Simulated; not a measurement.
# States layer by layer in H-GeGe-H chair monolayer

The density of states of H-GeGe-H chair monolayer, projected onto the atoms of each layer (PBE-D3(BJ), 42 × 42 k-points in the plane). Symbols along the top name the layers, the dashed line is the valence edge. The brightest or darkest 1 % of values share one colour.

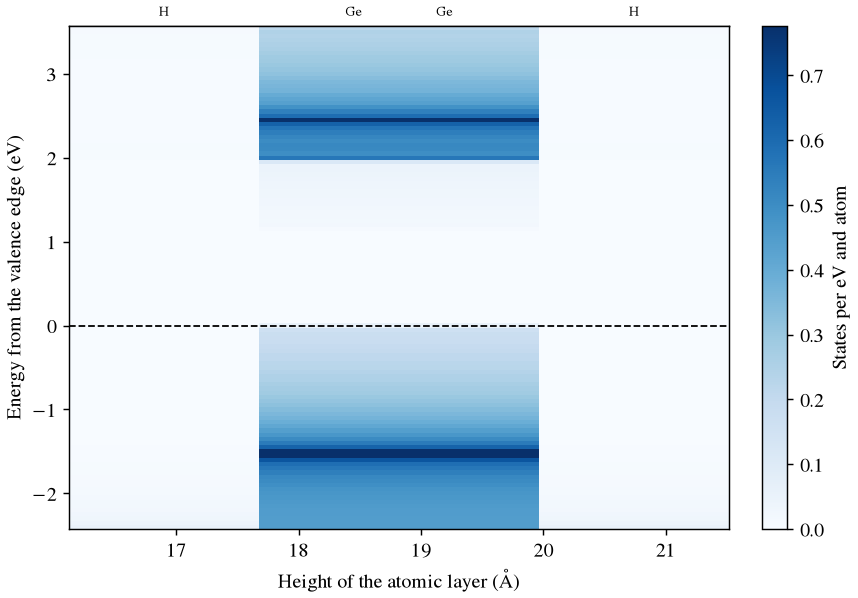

On this mesh of k-points the gap is 1.11 eV, and no layer has states in it. In the top 1 eV of the valence band the Ge layers at 18.5 and 19.2 Å have the most states per atom (0.22 per eV), in the lowest 1 eV of the conduction band the Ge layers at 18.5 and 19.2 Å (0.10). The sheet is a model: the run doesn't tell whether it can be made.

Unless a measurement is named, the values are calculated.

Run time: 61 s on 4 threads of Arm Neoverse V1, shared host (SCF, bands and DOS, PBE-D3(BJ), GeH, 4 atoms, k-mesh 42×42×1, cutoff 420 eV).
